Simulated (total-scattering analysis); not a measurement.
# G(r) of amorphous Zr

The sample is amorphous Zr at 300 K, 600 atoms in a periodic box. The method: classical molecular dynamics, EAM Zr potential (Mendelev and Ackland, Philos. Mag. Lett. 87, 349 (2007)). The density is 6.41 g/cm³. All curves are averages over 8.0 ps. How it was made: 600 atoms placed at random at 6.06 g/cm³, melted at 2870 K for 8 ps, cooled at 100 K/ps. So fast a quench leaves no time for crystals.

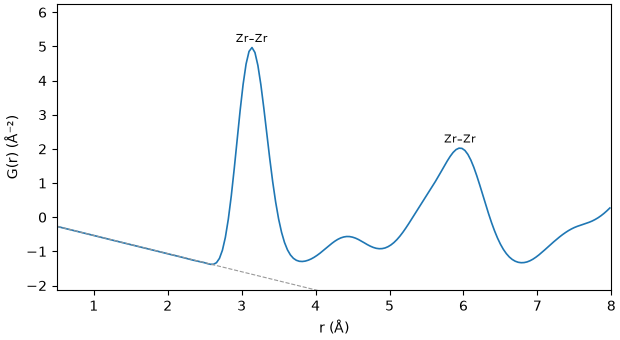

The first peak marks the nearest neighbours, whose g(r) is highest at 3.10 Å; up to the first minimum of g(r), at 3.78 Å, there are 11.0 of them. g(r) is still 0.3 there, so the count depends on where the shell is taken to end. Further peaks are lower, because the order fades with distance. The dashed line is −4πρ₀r, with 0.0423 atoms per Å³; G(r) runs along it at small r, where there are no pairs. The curve includes the broadening of a measurement up to Q = 18 Å⁻¹ with a Lorch window.

Values given without a source come from calculations.

The run (LAMMPS, dynamics of 37434 steps in all, Zr, 600 atoms) took 48 s on 1 thread of Arm Neoverse V1, shared host.
